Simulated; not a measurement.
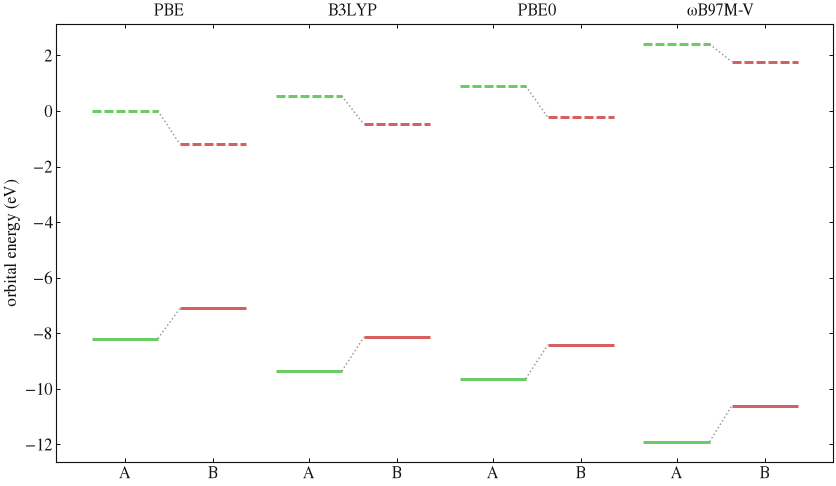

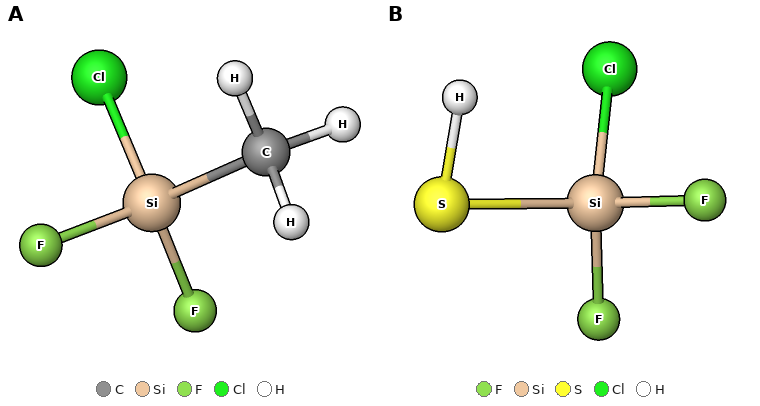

One change: A, CH₃ClF₂Si (SMILES C[Si](F)(F)Cl), becomes B, SiHSClF₂ (SMILES F[Si](F)(S)Cl). CH₃ on Si is replaced by SH. HOMO (solid) and LUMO (dashed) computed in def2-TZVPP at PBE0-D4/def2-TZVP geometries, both minima by their frequencies, gas phase. Empty levels above zero depend strongly on the basis.

> What does the change do to HOMO and LUMO?

PBE: the HOMO rises by 1.08 eV, the LUMO falls by 1.21 eV, and the separation goes from 8.20 to 5.91 eV. B3LYP: the HOMO rises by 1.23 eV, the LUMO falls by 1.02 eV, and the separation goes from 9.91 to 7.66 eV. PBE0: the HOMO rises by 1.22 eV, the LUMO falls by 1.12 eV, and the separation goes from 10.54 to 8.19 eV. ωB97M-V: the HOMO rises by 1.29 eV, the LUMO falls by 0.63 eV, and the separation goes from 14.31 to 12.39 eV.

> Do the functionals agree on the effect?

They agree on the direction for both levels; the HOMO shift lies between 1.08 and 1.29 eV and the LUMO shift between −1.21 and −0.63 eV, while the separations themselves differ by up to 6.5 eV between functionals.
